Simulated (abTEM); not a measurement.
# HfOs along [001]: contrast against defocus

HfOs, cubic, space group Pm3̄m (No. 221), with a = 3.262 Å. Simulated picture (abTEM, multislice) for a parallel beam of 200 keV electrons through 13 Å of crystal, with a spherical aberration of 10 µm and a 35 mrad aperture. Underfocus counts as positive. On the right, the intensity at the marked columns in five pictures at separate settings of the focus.

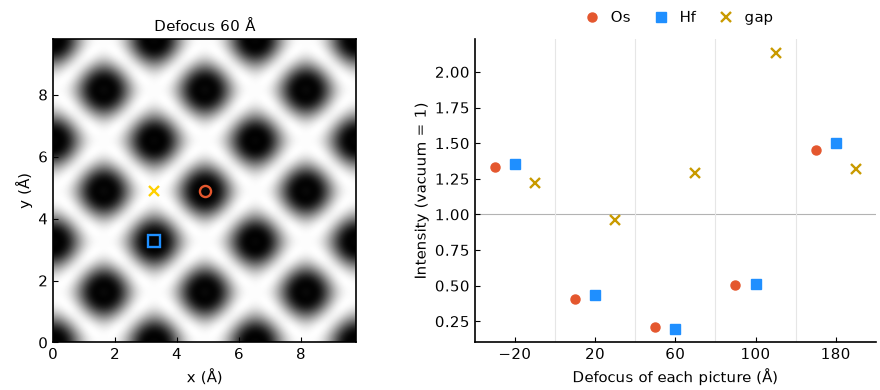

The Hf column is dark at a defocus of 60 Å (0.20 of the vacuum level) and bright at 180 Å (1.50). So a spot's brightness alone doesn't tell whether an atom sits there. In the picture shown, the darkest of these places is the Hf column (0.20) and the brightest the gap (1.29). The structure is taken as given: this run doesn't tell whether it is the form that the compound takes at room conditions.

Run time: 4.5 s on 1 thread of Arm Neoverse V1, shared host (abTEM, HRTEM image, HfOs).
